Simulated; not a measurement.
# Complex band structure of CsHCl₂

CsHCl₂ in the trigonal space group R3̄m, with a = 5.535 Å and c = 18.159 Å. The states were computed for this cell by r²SCAN. Shown are waves along the normal of the (001) plane, without any component across it: on the right those that travel, on the left how fast the others decay. Energies count from the highest filled level.

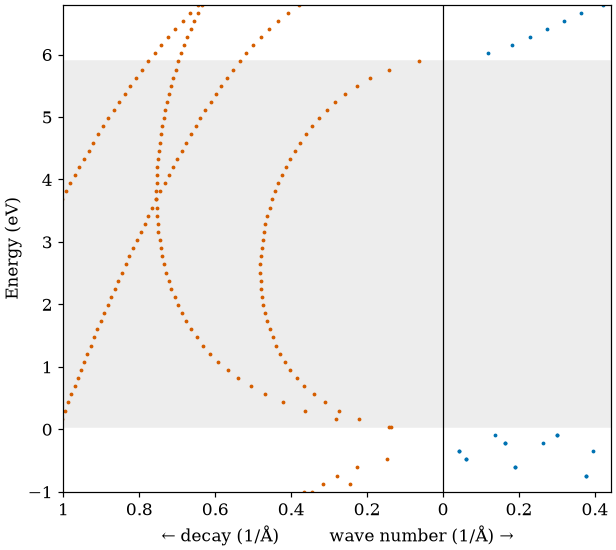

In the shaded range no wave travels along this direction; there every state dies off. The slowest one falls off by a factor e over 2.1 Å where it decays the fastest, 2.5 eV above the lower edge of that range. The chance to tunnel goes with the square of the amplitude: a layer 1.0 nm thick passes of the order of exp(−2 × 0.48 × 10) = 7 × 10⁻⁵ of the waves at that energy. The structure is taken as given: this run doesn't tell whether it is the form that the compound takes at room conditions.

Measured cost: 88 s on 2 threads of Arm Neoverse V2, shared host (SCF and transmission, r2SCAN, CsHCl2, 4 atoms, k-mesh 6×6×6, cutoff 500 eV).
